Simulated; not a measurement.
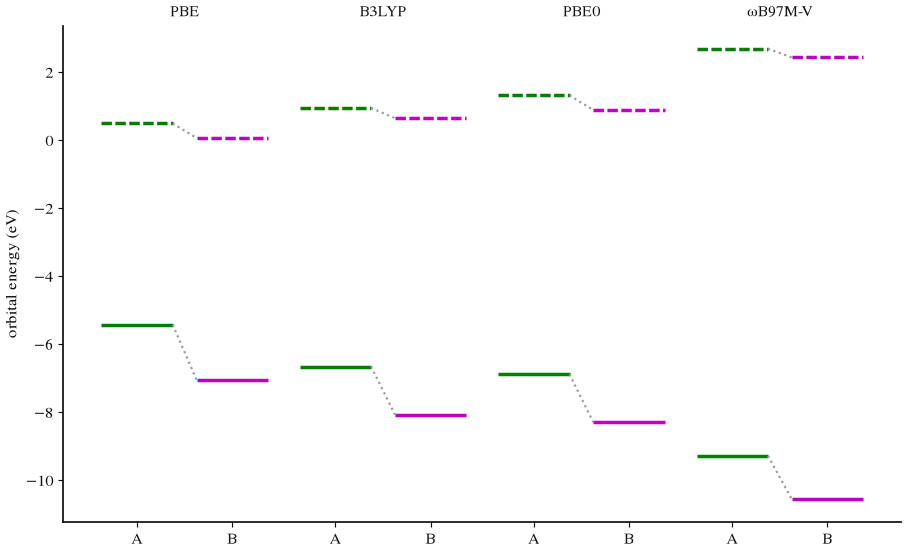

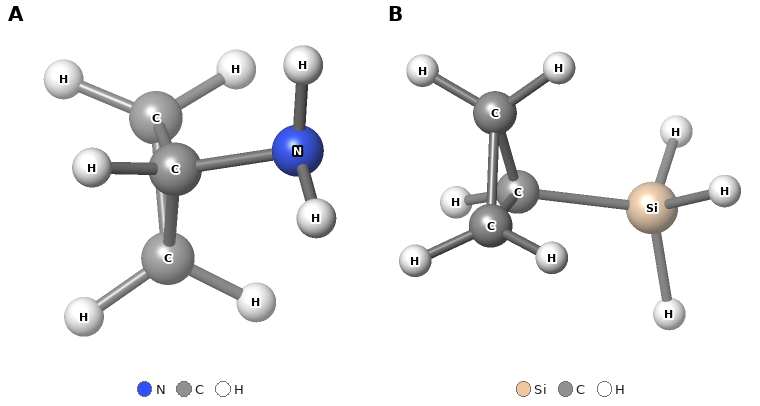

One change: A, C₃H₇N (SMILES NC1CC1), becomes B, C₃H₈Si (SMILES [SiH3]C1CC1). NH₂ on C is replaced by SiH₃. HOMO (solid) and LUMO (dashed) computed in def2-TZVPP at PBE0-D4/def2-TZVP geometries, both minima by their frequencies, gas phase. Empty levels above zero depend strongly on the basis.

Question: What does the change do to HOMO and LUMO?

Answer: PBE: the HOMO falls by 1.62 eV, the LUMO falls by 0.43 eV, and the separation goes from 5.92 to 7.11 eV. B3LYP: the HOMO falls by 1.42 eV, the LUMO falls by 0.30 eV, and the separation goes from 7.60 to 8.72 eV. PBE0: the HOMO falls by 1.42 eV, the LUMO falls by 0.44 eV, and the separation goes from 8.20 to 9.18 eV. ωB97M-V: the HOMO falls by 1.27 eV, the LUMO falls by 0.26 eV, and the separation goes from 11.97 to 12.99 eV.

Question: Do the functionals agree on the effect?

Answer: They agree on the direction for both levels; the HOMO shift lies between −1.62 and −1.27 eV and the LUMO shift between −0.44 and −0.26 eV, while the separations themselves differ by up to 6.1 eV between functionals.
